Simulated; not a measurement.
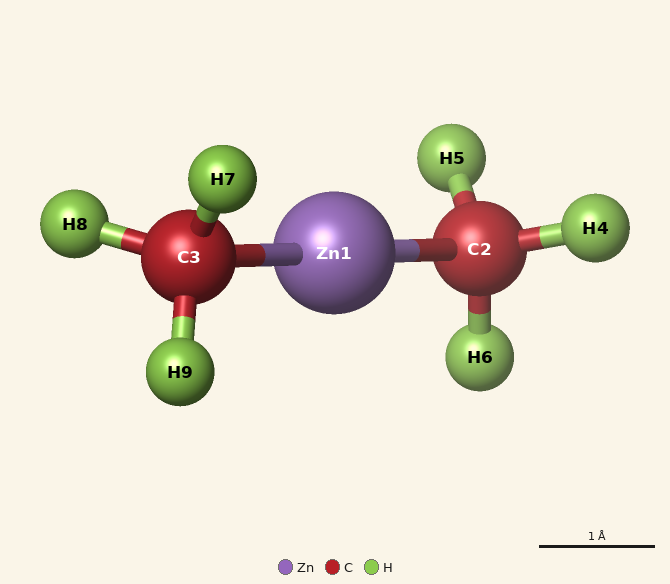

Numbered structure. The computed structure is the end point of a PBE0-D4/def2-TZVP optimisation.

What are the angles C2–Zn1–C3, Zn1–C2–H4?

```json
{"angle": "C2–Zn1–C3", "degrees": "180.0"}
{"angle": "Zn1–C2–H4", "degrees": "111.1"}
```

The PBE0-D4/def2-TZVP relaxation behind this (9 atoms in its input) took 5 s on 8 threads of Arm Neoverse V2. The host was shared, and the program was a development build.
